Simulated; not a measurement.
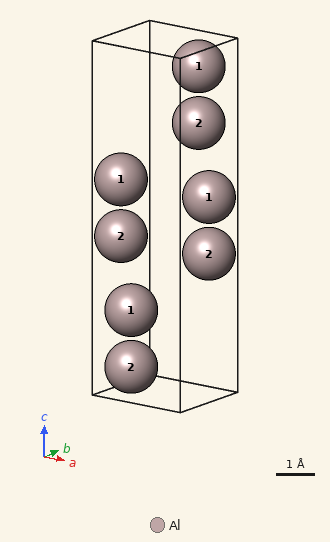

Figure 1. The structure as given in the input (spheres-only view of the cell 3 times as large as that of the calculation, set on its symmetry axes, seen slightly off an axis; atoms are numbered from 1 in the order of the input). An atom can appear more than once, as a periodic image.

**Single-point calculation, with input and output: Al**

Al (R-3m, 2 atoms in the cell), set up with DFT, PBEsol, all-electron LAPW.

The structure was built on a prototype by a generator; it need not be a known phase.

### Input
```yaml
crystal:
  lattice:
    - [0.0, 2.7415165562, 2.7415165562]
    - [2.7415165562, 0.0, 2.7415165562]
    - [2.7415165562, 2.7415165562, 0.0]
  atoms:
    - { symbol: Xx, position: [-0.26, -0.08, -0.08] }
    - { symbol: Al, position: [0.26, 0.08, 0.08] }
kpoints:
  mp_grid: { grid: [10, 10, 10] }
scf:
  occupations: { method: fermi_dirac, width: 0.05 }
  max_iter: 100
hamiltonian:
  xc: pbesol
  pseudopotentials: { kind: all_electron, lapw: { basis_error: 0.001 } }
output:
  forces: true
  stress: true
  eigenvalues: true
  populations: true
```

Run on 1 thread of Arm Neoverse V1, 24 GiB of memory available, shared host.

Run as:
```bash
dft run input.yaml --threads 1 --pin off --max-ram 2048MiB --backend cpu --events-out ev --progress --plain --runs-dir out
```

### Output
```
Error: YAML parse error: error: line 7 column 17: `Xx` is not an element symbol (H … Og, case-exact)
 --> <input>:7:17
  |
5 |     - [2.7415165562, 2.7415165562, 0.0]
6 |   atoms:
7 |     - { symbol: Xx, position: [-0.26, -0.08, -0.08] }
  |                 ^ `Xx` is not an element symbol (H … Og, case-exact)
8 |     - { symbol: Al, position: [0.26, 0.08, 0.08] }
9 | kpoints:
  |
```

### Outcome

- outcome: refused by the program
- space group (tolerance 0.01 Å): R-3m (166)

### What went wrong

A setting was made wrong on purpose: an unknown element (`crystal.atoms[0].symbol`). The program refused the input: “YAML parse error: error: line 7 column 17: `Xx` is not an element symbol (H … Og, case-exact) --> <input>:7:17 | 5 | - [2.7415165562, 2.7415165562, 0.0] 6 | atoms: 7 | - { symbol: Xx, position: [-0.26, -0.08, -0.08] } | ^ `Xx` is not an element symbol (H … Og, case-exact) 8 | - { symbol: Al, position: [0.26, 0.08, …”

Cost: the run behind this (2 atoms in its input) lasted 0.02 s of wall time on one thread of Arm Neoverse V1. The machine was shared with other jobs. The program was a development build.
